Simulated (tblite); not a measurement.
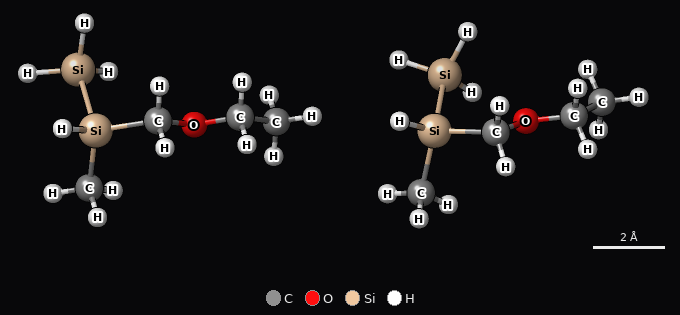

Two geometries of C4H14OSi2, drawn at one scale. One is the start of a relaxation, the other its converged end. The picture is a ball-and-stick view, seen at a tilt.

Method: GFN2-xTB geometry optimisation, gas phase in tblite 0.8.0. 

Question: Which one is relaxed?

Answer: The right one is the relaxed one. The atom that moves furthest after the best rigid fit is an H atom (1.30 Å). By element the largest moves are H 1.30 Å, Si 0.79 Å, C 0.71 Å, O 0.29 Å. Among the contacts that change: C–Si 1.852 → 1.906 Å, C–Si 1.881 → 1.916 Å, H–Si 1.488 → 1.466 Å, C–H 1.107 → 1.087 Å. Bond angles that change, for instance: O–C–Si 115.8° → 102.1°, Si–Si–H 109.4° → 118.9°, Si–C–H 107.2° → 114.7°. Among other motions, groups turn about C–Si by about 30°. After 187 geometry steps the energy has fallen by 0.242 eV. The run took 2.6 s on 1 thread of Arm Neoverse N1, with other jobs on the host.
